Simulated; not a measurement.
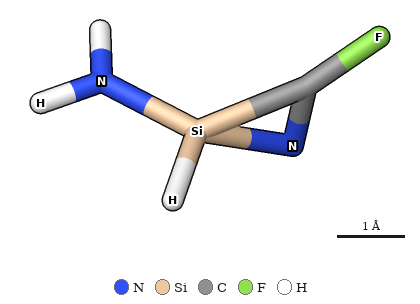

**Figure 1.** The starting structure (stick view, seen at a tilt).

**CH3FN2Si: nudged elastic band**

The run: nudged elastic band of CH3FN2Si. Method and program: UKS B3LYP/def2-SVP.

It belongs to a series of runs on one base structure; here: band between the two ends.

Output:
```
Engine: dft, aarch64-unknown-linux-gnu
Functional definition: B3LYP
  parameter a0 = 0.2
  parameter ax = 0.72
  parameter ac = 0.81
  exchange = (1 - a0 - ax)*slater_x + ax*b88_x + a0*exact_x
  correlation = (1 - ac)*vwn_rpa_c + ac*lyp_c
962 factors; integrals over basis functions are off by at most 4.7e-4 eV
mean field evaluation 1: about -14642.3370 eV, gradient 4.9e1 eV
mean field evaluation 2: about -14623.7977 eV, gradient 7.8e1 eV
mean field evaluation 4: about -14652.0386 eV, gradient 6.1e0 eV
mean field evaluation 8: about -14652.2109 eV, gradient 5.7e-1 eV
mean field evaluation 16: about -14652.2125 eV, gradient 1.5e-5 eV
mean field -14652.21250362 eV, -538.4588778819 hartree, gradient 1.6e-5 eV, S^2 0.000000; 0 other end points of the search recorded, 0 dependent functions left out
the calculation of the forces begins
reference -14652.21271551 eV, -538.4588856684 hartree; 23, 23 occupied and 66, 66 virtual orbitals, 962 factors
958 factors; integrals over basis functions are off by at most 1.2e-3 eV
mean field evaluation 32: about -14651.4765 eV, gradient 1.0e-3 eV
mean field -14651.47647760 eV, -538.4318294243 hartree, gradient 9.6e-6 eV, S^2 0.000000; 0 other end points of the search recorded, 0 dependent functions left out
[... from here on the field's lines of each further geometry are left out, up to the last ...]
NEB iter   1: max|band force component| = 1.917e2 eV/Å  barrier→ = 62.3512 eV  barrier← = 61.6152 eV  Δτ_max = 0.2000 Å  (288 SCF iters)
NEB iter   2: max|band force component| = 1.428e2 eV/Å  barrier→ = 45.0838 eV  barrier← = 44.3478 eV  Δτ_max = 0.1971 Å  (252 SCF iters)
NEB iter   3: max|band force component| = 3.907e1 eV/Å  barrier→ = 16.6765 eV  barrier← = 15.9405 eV  Δτ_max = 0.1978 Å  (251 SCF iters)
NEB iter   4: max|band force component| = 2.099e1 eV/Å  barrier→ = 8.9417 eV  barrier← = 8.2057 eV  Δτ_max = 0.1971 Å  (254 SCF iters)
NEB iter   5: max|band force component| = 9.815e0 eV/Å  barrier→ = 4.8859 eV  barrier← = 4.1499 eV  Δτ_max = 0.1978 Å  (254 SCF iters)
NEB iter   6: max|band force component| = 4.430e0 eV/Å  barrier→ = 3.4123 eV  barrier← = 2.6763 eV  Δτ_max = 0.1982 Å  (261 SCF iters)
NEB iter   7: max|band force component| = 3.826e0 eV/Å  barrier→ = 3.1761 eV  barrier← = 2.4401 eV  Δτ_max = 0.2000 Å  (264 SCF iters)
NEB iter   8: max|band force component| = 4.132e0 eV/Å  barrier→ = 2.7047 eV  barrier← = 1.9687 eV  Δτ_max = 0.1008 Å  (265 SCF iters)
NEB iter   9: max|band force component| = 3.576e0 eV/Å  barrier→ = 2.3639 eV  barrier← = 1.6279 eV  Δτ_max = 0.1014 Å  (239 SCF iters)
NEB iter  10: max|band force component| = 1.817e0 eV/Å  barrier→ = 2.0103 eV  barrier← = 1.2743 eV  Δτ_max = 0.1012 Å  (248 SCF iters)
NEB iter  11: max|band force component| = 1.008e0 eV/Å  barrier→ = 2.0828 eV  barrier← = 1.3468 eV  Δτ_max = 0.2000 Å  (245 SCF iters)
NEB iter  12: max|band force component| = 9.980e-1 eV/Å  barrier→ = 2.1819 eV  barrier← = 1.4458 eV  Δτ_max = 0.1968 Å  (262 SCF iters)
NEB iter  13: max|band force component| = 9.220e-1 eV/Å  barrier→ = 1.9651 eV  barrier← = 1.2291 eV  Δτ_max = 0.0996 Å  (282 SCF iters)
NEB iter  14: max|band force component| = 9.857e-1 eV/Å  barrier→ = 1.9240 eV  barrier← = 1.1880 eV  Δτ_max = 0.1001 Å  (246 SCF iters)
NEB iter  15: max|band force component| = 9.037e-1 eV/Å  barrier→ = 1.8852 eV  barrier← = 1.1491 eV  Δτ_max = 0.1993 Å  (259 SCF iters)
NEB iter  16: max|band force component| = 9.261e-1 eV/Å  barrier→ = 1.8305 eV  barrier← = 1.0945 eV  Δτ_max = 0.0998 Å  (249 SCF iters)
NEB iter  17: max|band force component| = 5.612e-1 eV/Å  barrier→ = 1.7646 eV  barrier← = 1.0286 eV  Δτ_max = 0.1946 Å  (245 SCF iters)
NEB iter  18: max|band force component| = 1.080e0 eV/Å  barrier→ = 1.6464 eV  barrier← = 0.9103 eV  Δτ_max = 0.0991 Å  (245 SCF iters)
NEB iter  19: max|band force component| = 5.041e-1 eV/Å  barrier→ = 1.5858 eV  barrier← = 0.8498 eV  Δτ_max = 0.1013 Å  (249 SCF iters)
NEB iter  20: max|band force component| = 8.918e-1 eV/Å  barrier→ = 1.5795 eV  barrier← = 0.8435 eV  Δτ_max = 0.0503 Å  (246 SCF iters)
NEB iter  21: max|band force component| = 4.355e-1 eV/Å  barrier→ = 1.5620 eV  barrier← = 0.8260 eV  CI = image 2  Δτ_max = 0.0605 Å  (251 SCF iters)
NEB iter  22: max|band force component| = 8.590e-1 eV/Å  barrier→ = 1.6193 eV  barrier← = 0.8833 eV  CI = image 2  Δτ_max = 0.0303 Å  (248 SCF iters)
NEB iter  23: max|band force component| = 8.416e-1 eV/Å  barrier→ = 1.6277 eV  barrier← = 0.8916 eV  CI = image 2  Δτ_max = 0.0604 Å  (230 SCF iters)
NEB iter  24: max|band force component| = 8.392e-1 eV/Å  barrier→ = 1.6551 eV  barrier← = 0.9190 eV  CI = image 2  Δτ_max = 0.1214 Å  (223 SCF iters)
NEB iter  25: max|band force component| = 8.615e-1 eV/Å  barrier→ = 1.7370 eV  barrier← = 1.0010 eV  CI = image 2  Δτ_max = 0.1825 Å  (239 SCF iters)
NEB iter  26: max|band force component| = 1.425e0 eV/Å  barrier→ = 2.0141 eV  barrier← = 1.2780 eV  CI = image 2  Δτ_max = 0.0894 Å  (238 SCF iters)
NEB iter  27: max|band force component| = 1.089e0 eV/Å  barrier→ = 2.1148 eV  barrier← = 1.3788 eV  CI = image 2  Δτ_max = 0.0890 Å  (214 SCF iters)
NEB iter  28: max|band force component| = 1.489e0 eV/Å  barrier→ = 2.2953 eV  barrier← = 1.5593 eV  CI = image 2  Δτ_max = 0.0907 Å  (219 SCF iters)
NEB iter  29: max|band force component| = 1.692e0 eV/Å  barrier→ = 2.1918 eV  barrier← = 1.4558 eV  CI = image 2  Δτ_max = 0.0879 Å  (221 SCF iters)
NEB iter  30: max|band force component| = 1.437e0 eV/Å  barrier→ = 2.0207 eV  barrier← = 1.2847 eV  CI = image 2  Δτ_max = 0.0848 Å  (239 SCF iters)
NEB iter  31: max|band force component| = 1.637e0 eV/Å  barrier→ = 1.9153 eV  barrier← = 1.1793 eV  CI = image 2  Δτ_max = 0.0422 Å  (243 SCF iters)
NEB iter  32: max|band force component| = 1.125e0 eV/Å  barrier→ = 1.9118 eV  barrier← = 1.1758 eV  CI = image 2  Δτ_max = 0.0640 Å  (216 SCF iters)
NEB iter  33: max|band force component| = 4.694e-1 eV/Å  barrier→ = 1.9049 eV  barrier← = 1.1689 eV  CI = image 2  Δτ_max = 0.0443 Å  (213 SCF iters)
NEB iter  34: max|band force component| = 2.624e-1 eV/Å  barrier→ = 1.8868 eV  barrier← = 1.1507 eV  CI = image 2  Δτ_max = 0.0448 Å  (221 SCF iters)
NEB iter  35: max|band force component| = 2.923e-1 eV/Å  barrier→ = 1.8929 eV  barrier← = 1.1569 eV  CI = image 2  Δτ_max = 0.0162 Å  (223 SCF iters)
NEB iter  36: max|band force component| = 2.045e-1 eV/Å  barrier→ = 1.8886 eV  barrier← = 1.1526 eV  CI = image 2  Δτ_max = 0.0099 Å  (202 SCF iters)
the calculation of the forces begins
reference -14651.41017482 eV, -538.4293928421 hartree; 23, 23 occupied and 66, 66 virtual orbitals, 958 factors
963 factors; integrals over basis functions are off by at most 9.5e-4 eV
mean field -14650.32427765 eV, -538.3894868573 hartree, gradient 2.4e-5 eV, S^2 0.000000; 1 other end points of the search recorded, 0 dependent functions left out
the calculation of the forces begins
reference -14650.32449103 eV, -538.3894946988 hartree; 23, 23 occupied and 66, 66 virtual orbitals, 963 factors
NEB iter  37: max|band force component| = 4.478e-2 eV/Å  barrier→ = 1.8882 eV  barrier← = 1.1522 eV  CI = image 2  Δτ_max = 0.0000 Å  (434 SCF iters)
```

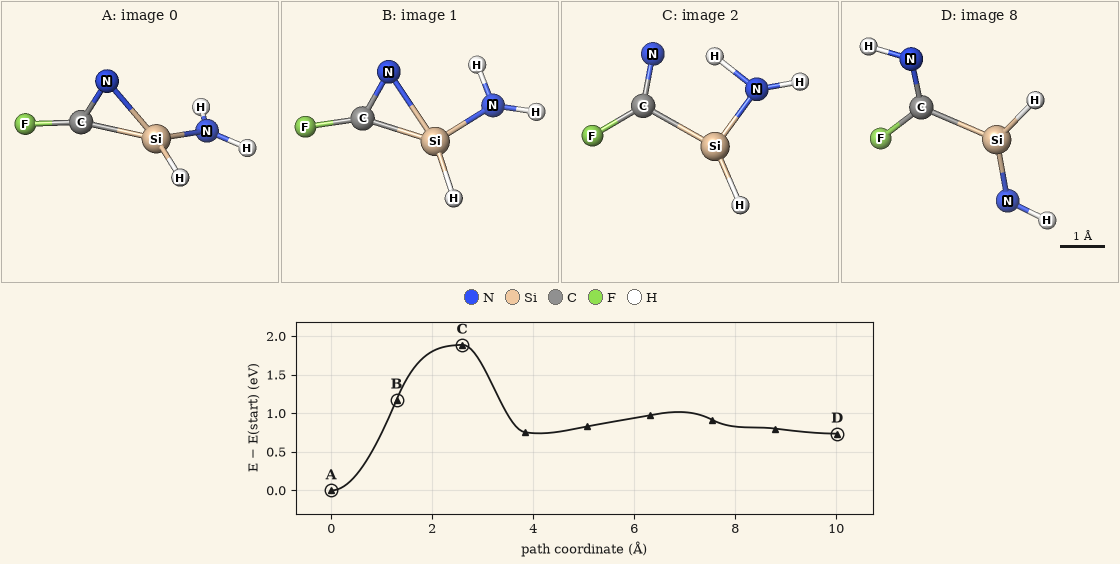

**Figure 2.** Images of the last band (counted from 0; ball-and-stick, seen at a tilt) above the energy along the path; the line is a cubic interpolation that uses the forces. The highest image is number 2, 1.888 eV above the start and 1.152 eV above the end (the climbing image); the end lies 0.736 eV above the start. The path is 10.02 Å long. The band converged in 37 iterations.

```
Total energy: -14650.32449103 eV, -538.3894946988 hartree
Atom 0 at    -1.200577    -0.445276    -0.394933 Å, force     0.005693     0.016179    -0.008147 eV/Å
Atom 1 at     0.209196    -0.836068     0.336944 Å, force    -0.000050    -0.007318    -0.001396 eV/Å
Atom 2 at     0.242082     1.651250    -0.417169 Å, force     0.020537    -0.016501     0.011232 eV/Å
Atom 3 at     1.019579     0.892995     0.152934 Å, force    -0.014214     0.017011    -0.030299 eV/Å
Atom 4 at     2.273373     1.098843     0.623280 Å, force     0.026265     0.007757     0.021662 eV/Å
Atom 5 at    -0.834229     0.725581    -0.598840 Å, force    -0.032945    -0.033711     0.009415 eV/Å
Atom 6 at    -2.060311    -0.932124    -0.619086 Å, force    -0.002136     0.005134    -0.000035 eV/Å
Atom 7 at     0.442886    -2.212302     0.861068 Å, force    -0.003150     0.011449    -0.002432 eV/Å
Dipole moment:    -0.336836    -0.998475     0.163362 e Å
this run last wrote the band of iteration 37 to [file]
```

The last band as extended XYZ (Å, eV, eV/Å):
```
8
Properties=species:S:1:pos:R:3:forces:R:3 image=0 energy=-14652.21250
N    -1.4522   -0.2876   -0.2475    0.0036  -0.0023   0.0005
Si    0.2221   -0.4859   -0.0254   -0.0009  -0.0054  -0.0042
N     1.4300    0.5997   -0.8099    0.0041   0.0095   0.0201
C     1.3588    0.8001    0.4477   -0.0052  -0.0119  -0.0088
F     2.0258    1.7107    1.1503    0.0067   0.0082  -0.0062
H    -1.9117    0.6103   -0.3523   -0.0038   0.0015  -0.0010
H    -2.0829   -1.0759   -0.3389   -0.0099   0.0025  -0.0008
H     0.5021   -1.9285    0.1201    0.0053  -0.0022   0.0006
8
Properties=species:S:1:pos:R:3:forces:R:3 image=1 energy=-14651.03530
N    -1.3973   -0.3973   -0.2901   -0.2586   0.0874   0.1401
Si    0.2162   -0.5583    0.1490   -0.0373   0.4023  -0.1896
N     0.6650    1.1602   -0.6023    0.6493  -0.7235  -0.3625
C     1.2978    0.8147    0.4341    0.3973  -0.1303   0.3335
F     2.3666    1.4061    0.9665    0.1487   0.3992   0.4821
H    -1.4382    0.5493   -0.6688   -0.7982  -0.2606  -0.1823
H    -2.1736   -1.0221   -0.4477   -0.1535  -0.0965   0.2260
H     0.5556   -2.0098    0.4036    0.0523   0.3221  -0.4473
8
Properties=species:S:1:pos:R:3:forces:R:3 image=2 energy=-14650.32428
N    -1.2006   -0.4453   -0.3949    0.0057   0.0162  -0.0081
Si    0.2092   -0.8361    0.3369   -0.0001  -0.0073  -0.0014
N     0.2421    1.6513   -0.4172    0.0205  -0.0165   0.0112
C     1.0196    0.8930    0.1529   -0.0142   0.0170  -0.0303
F     2.2734    1.0988    0.6233    0.0263   0.0078   0.0217
H    -0.8342    0.7256   -0.5988   -0.0329  -0.0337   0.0094
H    -2.0603   -0.9321   -0.6191   -0.0021   0.0051   0.0000
H     0.4429   -2.2123    0.8611   -0.0032   0.0114  -0.0024
8
Properties=species:S:1:pos:R:3:forces:R:3 image=3 energy=-14651.45649
N    -1.4831   -0.6580   -0.3546   -0.0331  -0.0297   0.0011
Si   -0.0543   -0.8319    0.3487   -0.0251  -0.0045  -0.0096
N     0.5381    1.7177   -0.5777    0.0243   0.0189  -0.0001
C     0.9726    0.7311    0.0624   -0.0135  -0.0123  -0.0003
F     2.2153    0.7562    0.5771   -0.0176  -0.0303   0.0105
H    -0.4210    1.5049   -0.8869    0.0461   0.0959  -0.0256
H    -2.2350   -1.3416   -0.3608   -0.0145  -0.0614   0.0236
H     0.5594   -1.9355    1.1360    0.0333   0.0234   0.0005
8
Properties=species:S:1:pos:R:3:forces:R:3 image=4 energy=-14651.38310
N    -1.7518   -0.5615   -0.0259    0.0085   0.0012  -0.0413
Si   -0.2074   -0.7644    0.3510    0.0050   0.0000   0.0120
N     0.9477    1.5704   -0.8773   -0.0208   0.0066   0.0020
C     0.9349    0.7176    0.0402    0.0112  -0.0080  -0.0011
F     1.8734    0.8084    1.0124    0.0519  -0.0295  -0.0277
H     0.1932    1.4050   -1.5489   -0.0551   0.0171   0.0250
H    -2.4434   -1.2976    0.1145    0.0035   0.0055  -0.0382
H     0.5455   -1.9352    0.8782   -0.0042   0.0072   0.0694
8
Properties=species:S:1:pos:R:3:forces:R:3 image=5 energy=-14651.23804
N    -1.8731   -0.5115    0.2293    0.0126   0.0092  -0.0311
Si   -0.2908   -0.7631    0.2100    0.0094   0.0109  -0.0012
N     1.2479    1.4931   -0.8067    0.0360   0.0604   0.0433
C     0.8503    0.7614    0.1279    0.0158   0.0087   0.0085
F     1.3228    1.0320    1.3708    0.0217  -0.0391   0.0209
H     0.8610    1.2372   -1.7153   -0.1072  -0.0742  -0.0412
H    -2.5365   -1.2839    0.2926    0.0102   0.0110  -0.0270
H     0.5105   -2.0223    0.2356    0.0016   0.0131   0.0279
8
Properties=species:S:1:pos:R:3:forces:R:3 image=6 energy=-14651.29657
N    -1.9272   -0.6514    0.0066   -0.0256  -0.0370   0.0362
Si   -0.3498   -0.8712    0.1685   -0.0285  -0.0399   0.0214
N     1.0017    1.1435   -0.9394   -0.1375  -0.2046  -0.1844
C     0.7233    0.6795    0.1894   -0.0336  -0.0463  -0.0479
F     1.1435    1.1894    1.3713    0.0303   0.0963  -0.1059
H     1.5689    1.9876   -0.9893    0.2487   0.2986   0.2429
H    -2.5665   -1.4383   -0.0914   -0.0316  -0.0300   0.0232
H     0.4980   -2.0962    0.2285   -0.0222  -0.0371   0.0145
8
Properties=species:S:1:pos:R:3:forces:R:3 image=7 energy=-14651.40994
N    -1.9800   -0.6781    0.1954   -0.0031  -0.0050   0.0230
Si   -0.3969   -0.8569    0.0354   -0.0010   0.0001  -0.0085
N     1.5136    0.9168   -0.7677    0.0292  -0.0130   0.0080
C     0.6717    0.6999    0.1391   -0.0037   0.0025  -0.0061
F     0.4564    1.5464    1.1683   -0.0425   0.0248  -0.0187
H     2.0019    1.8153   -0.6540    0.0222  -0.0082   0.0173
H    -2.6276   -1.4561    0.0771   -0.0029  -0.0052   0.0239
H     0.4530   -2.0444   -0.2495    0.0017   0.0040  -0.0390
8
Properties=species:S:1:pos:R:3:forces:R:3 image=8 energy=-14651.47648
N    -1.9515   -0.7646    0.4173   -0.0031  -0.0035   0.0007
Si   -0.4420   -0.8121   -0.1176    0.0050  -0.0066  -0.0050
N     1.7964    0.7543   -0.3841    0.0124   0.0175   0.0023
C     0.6129    0.7458    0.0424   -0.0129   0.0003   0.0040
F     0.0296    1.8131    0.6234    0.0013  -0.0043  -0.0035
H     2.2567    1.6633   -0.2374   -0.0025  -0.0175  -0.0036
H    -2.5725   -1.5709    0.3575    0.0027   0.0032   0.0012
H     0.3625   -1.8861   -0.7574   -0.0029   0.0109   0.0038
```

The run was set up as follows.

The input:
```yaml
crystal:
  periodic: [false, false, false]
  atoms:
    - { symbol: "N", position_ang: [-1.452158, -0.287594, -0.24747] }
    - { symbol: Si, position_ang: [0.222088, -0.485869, -0.02544] }
    - { symbol: "N", position_ang: [1.429969, 0.599725, -0.809871] }
    - { symbol: C, position_ang: [1.358761, 0.800057, 0.447721] }
    - { symbol: F, position_ang: [2.025766, 1.710689, 1.150316] }
    - { symbol: H, position_ang: [-1.91166, 0.610261, -0.352301] }
    - { symbol: H, position_ang: [-2.08289, -1.075866, -0.338889] }
    - { symbol: H, position_ang: [0.502123, -1.928503, 0.120133] }
magnetization:
  spin_polarized: true
basis:
  gaussian: { orbitals: def2-SVP }
hamiltonian:
  xc: b3lyp
neb:
  order_check: false
  images: 7
  f_tol: 0.05
  max_iterations: 60
  final_atoms:
    - { symbol: "N", position_ang: [-1.95151625, -0.76460698, 0.41731956] }
    - { symbol: Si, position_ang: [-0.44204958, -0.81205968, -0.11756218] }
    - { symbol: "N", position_ang: [1.79635106, 0.75430298, -0.38412489] }
    - { symbol: C, position_ang: [0.61290421, 0.74583555, 0.04241992] }
    - { symbol: F, position_ang: [0.02961071, 1.81309006, 0.62344855] }
    - { symbol: H, position_ang: [2.25669996, 1.66334047, -0.23740492] }
    - { symbol: H, position_ang: [-2.57253945, -1.57087864, 0.3574692] }
    - { symbol: H, position_ang: [0.36253835, -1.88612375, -0.75736625] }
  initial_path:
    images:
      - { positions_ang: [[-1.452158, -0.287594, -0.24747], [0.222088, -0.485869, -0.02544], [1.429969, 0.599725, -0.809871], [1.358761, 0.800057, 0.447721], [2.025766, 1.710689, 1.150316], [-1.91166, 0.610261, -0.352301], [-2.08289, -1.075866, -0.338889], [0.502123, -1.928503, 0.120133]] }
      - { positions_ang: [[-1.49025975, -0.32558435, -0.15295266], [0.16231012, -0.49948506, 0.12667197], [1.19214521, 0.63467686, -0.79404743], [1.30790752, 0.7932682, 0.43222784], [2.02402041, 1.66824921, 1.07243665], [-1.62366668, 0.55589405, -0.37644178], [-1.97526093, -0.98168322, -0.46509969], [0.4948031, -1.90243569, 0.10140409]] }
      - { positions_ang: [[-1.52836149, -0.36357469, -0.05843532], [0.10253225, -0.51310111, 0.27878394], [0.95432141, 0.66962871, -0.77822386], [1.25705405, 0.78647939, 0.41673468], [2.02227481, 1.62580943, 0.99455729], [-1.33567337, 0.5015271, -0.40058255], [-1.86763186, -0.88750044, -0.59131038], [0.4874832, -1.87636839, 0.08267519]] }
      - { positions_ang: [[-1.56646324, -0.40156504, 0.03608203], [0.04275437, -0.52671717, 0.43089592], [0.71649762, 0.70458057, -0.76240028], [1.20620057, 0.77969059, 0.40124152], [2.02052922, 1.58336964, 0.91667794], [-1.04768005, 0.44716015, -0.42472333], [-1.76000278, -0.79331766, -0.71752107], [0.4801633, -1.85030108, 0.06394628]] }
      - { positions_ang: [[-1.60456499, -0.43955538, 0.13059937], [-0.0170235, -0.54033323, 0.58300789], [0.47867382, 0.73953243, -0.74657671], [1.15534709, 0.77290178, 0.38574836], [2.01878362, 1.54092986, 0.83879858], [-0.75968673, 0.3927932, -0.44886411], [-1.65237371, -0.69913489, -0.84373176], [0.4728434, -1.82423377, 0.04521738]] }
      - { positions_ang: [[-1.6913028, -0.52081828, 0.20227942], [-0.12328002, -0.60826484, 0.40786537], [0.80809313, 0.74322507, -0.65596376], [1.01973637, 0.76613523, 0.29991625], [1.52149039, 1.60896991, 0.78496108], [-0.00559006, 0.71043002, -0.39599931], [-1.88241515, -0.91707083, -0.54343152], [0.44526714, -1.83970627, -0.15542853]] }
      - { positions_ang: [[-1.77804062, -0.60208118, 0.27395947], [-0.22953654, -0.67619646, 0.23272285], [1.13751244, 0.7469177, -0.5653508], [0.88412565, 0.75936867, 0.21408414], [1.02419717, 1.67700996, 0.73112357], [0.74850661, 1.02806684, -0.34313452], [-2.11245658, -1.13500677, -0.24313128], [0.41769087, -1.85517876, -0.35607443]] }
      - { positions_ang: [[-1.86477843, -0.68334408, 0.34563952], [-0.33579306, -0.74412807, 0.05758033], [1.46693175, 0.75061034, -0.47473784], [0.74851493, 0.75260211, 0.12825203], [0.52690394, 1.74505001, 0.67728606], [1.50260329, 1.34570366, -0.29026972], [-2.34249801, -1.3529427, 0.05716896], [0.39011461, -1.87065126, -0.55672034]] }
      - { positions_ang: [[-1.95151625, -0.76460698, 0.41731956], [-0.44204958, -0.81205968, -0.11756218], [1.79635106, 0.75430298, -0.38412489], [0.61290421, 0.74583555, 0.04241992], [0.02961071, 1.81309006, 0.62344855], [2.25669996, 1.66334047, -0.23740492], [-2.57253945, -1.57087864, 0.3574692], [0.36253835, -1.88612375, -0.75736625]] }
```

Launched with:
```bash
dft run input.yaml --threads 2 --pin off --max-ram 3072MiB --backend cpu --events-out ev --progress --plain --runs-dir out
```

Summary:

| quantity | value |
| --- | --- |
| outcome | converged |
| highest image above the start | 1.888 eV |
| highest image above the end | 1.152 eV |
| hardware | 2 threads of Arm Neoverse V1, 24 GiB of memory available, shared host |
| wall time | 12 min (CPU time 24 min) |
| peak memory | 0.25 GiB |

Remarks:

Whether the highest image is a saddle point, and of what order, was not checked.
